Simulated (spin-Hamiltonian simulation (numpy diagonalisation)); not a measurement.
# Cu²⁺: resonance fields against angle

Each point is a computed resonance of Cu²⁺ in a compressed octahedron at 94 GHz for one direction of the field in the zy plane; larger points absorb more strongly. Spin S = 1/2; g⊥ = 2.2116 and g∥ = 2.0046; A⊥(⁶³Cu) = −67.2 MHz and A∥(⁶³Cu) = 241 MHz.

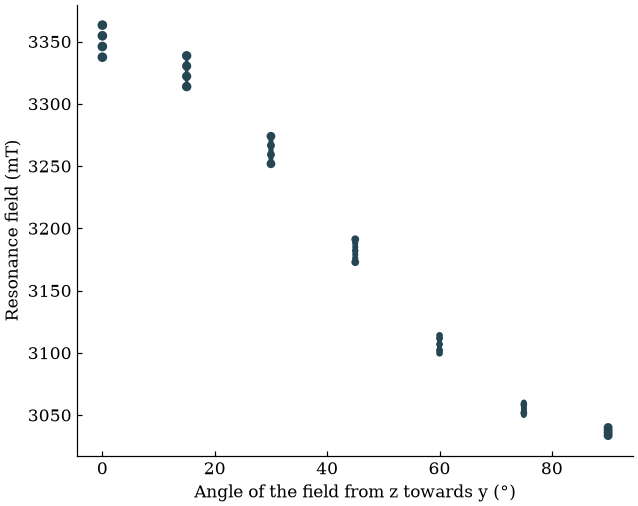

The ⁶³Cu nucleus, with spin 3/2, splits the resonance into four; weaker points in between are transitions in which the nuclear spin turns as well. With the field along z the lines run from 3337.4 to 3363.2 mT, so |A| = g μ_B ΔB/h = 241 MHz for a mean step of 8.59 mT. With the field along y the lines run from 3033.5 to 3040.0 mT, so |A| = g μ_B ΔB/h = 67.2 MHz for a mean step of 2.17 mT.
